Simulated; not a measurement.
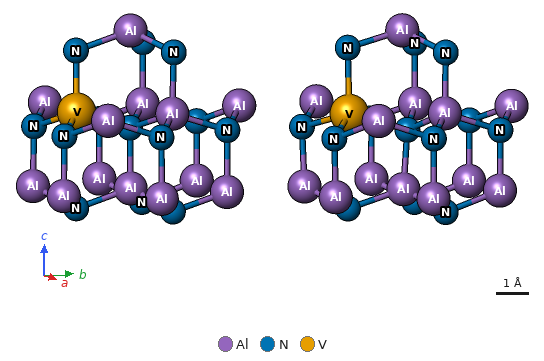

Two geometries of a defect cell of composition Al$_{47}$N$_{48}$V (cell charge −1), drawn at one scale. One is the start of a relaxation, the other its converged end. The picture is a ball-and-stick view of the atoms within 4.2 Å of the atom that moves most (axes of the cell of the calculation (origin shifted)), seen slightly off an axis.

Method: DFT, PBEsol, PAW, plane waves. Settings: plane-wave cutoff 420 eV; k-point mesh 1 × 1 × 1; mesh shifted by (0.25, 0.25, 0.25); collinear spin; atoms relaxed in a fixed cell; force threshold 0.03 eV/Å; at most 80 steps.

Which one is relaxed?

Answer. The right one is the relaxed one. Over 5 accepted moves (6 points after the start) the energy falls by 1.940 eV per cell of the calculation. Largest force component: 3 eV/Å at the start, 0.028 eV/Å at the end. The line search rejected the trial step at point 4 of the run. The largest move is that of an N atom, 0.19 Å along [0 2 −1]. By element the largest moves are N 0.19 Å, Al 0.06 Å, V 0.05 Å. The lattice vectors keep their values. Among the contacts that change: N–V 1.856 → 2.027 Å, N–V 1.861 → 2.011 Å, N–V 1.932 → 2.070 Å, N–V 1.911 → 2.042 Å. Bond angles that change, for instance: Al–N–V 113.9° → 108.3°, Al–N–V 107.9° → 102.5°, Al–N–Al 107.2° → 112.5°.

Limits of the set-up: the cell is charged, on a uniform background, and energies carry no finite-size correction.

Cost: a run of the PBEsol relaxation behind this (96 atoms in its input) took 7.9 s of wall time on one NVIDIA GB200 GPU, with 8 threads of Arm Neoverse V2. The command was `dft run in.yaml --threads 8 --pin off --max-ram 118750MiB --runs-dir r --events-out ev --progress --plain --backend cuda --devices 0, --max-vram 170GiB`. The host was shared, so the time is rough. The program was a development build.
